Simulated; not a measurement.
# The band structure of 1T-CaBr₂ 4 layers in an electric field

1T-CaBr₂ 4 layers; a = 4.213 Å in the plane. Computed with PBE (a plane-wave cutoff of 420 eV and 12 × 12 × 1 k-points). The field stands at right angles to the layer. Each panel has its zero at its own valence-band top.

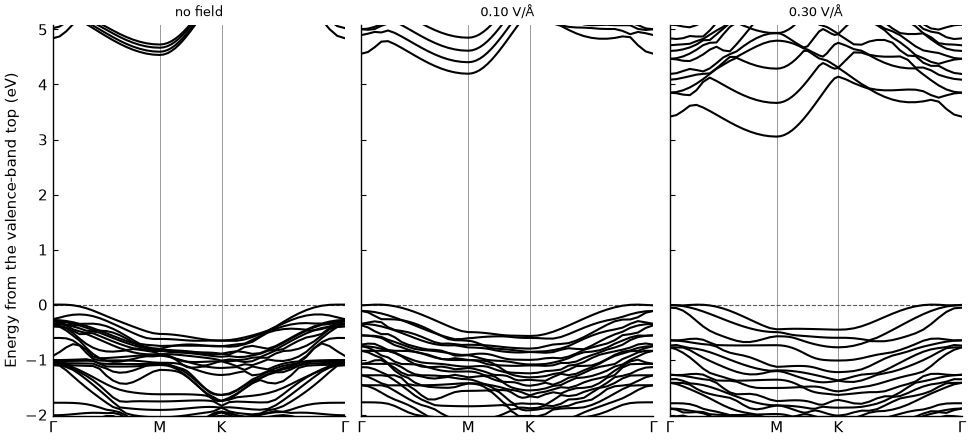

| field | gap on the path (eV) | smallest vertical gap (eV) | valence top | conduction bottom |
| --- | --- | --- | --- | --- |
| no field | 4.54 | 4.84 | Γ | M |
| 0.10 V/Å | 4.20 | 4.57 | between Γ and K (about 13 % of the way from Γ) | M |
| 0.30 V/Å | 3.05 | 3.41 | between Γ and K (about 25 % of the way from Γ) | M |

The gap on this path is largest with no field, 4.54 eV, and smallest with 0.30 V/Å, 3.05 eV. PBE as a rule gives too small a gap, so the measured one is probably larger. Spin–orbit coupling isn't included.

Wall times of the underlying runs (PBE-D3(BJ), CaBr2, 12 atoms, k-mesh 12×12×1, cutoff 420 eV), all on 4 threads of Intel Xeon Platinum 8488C (Sapphire Rapids), shared host:

| run | runs | wall time |
| --- | --- | --- |
| SCF, bands and DOS | 1 | 35 s |
| SCF and bands | 2 | 34 to 37 s each |
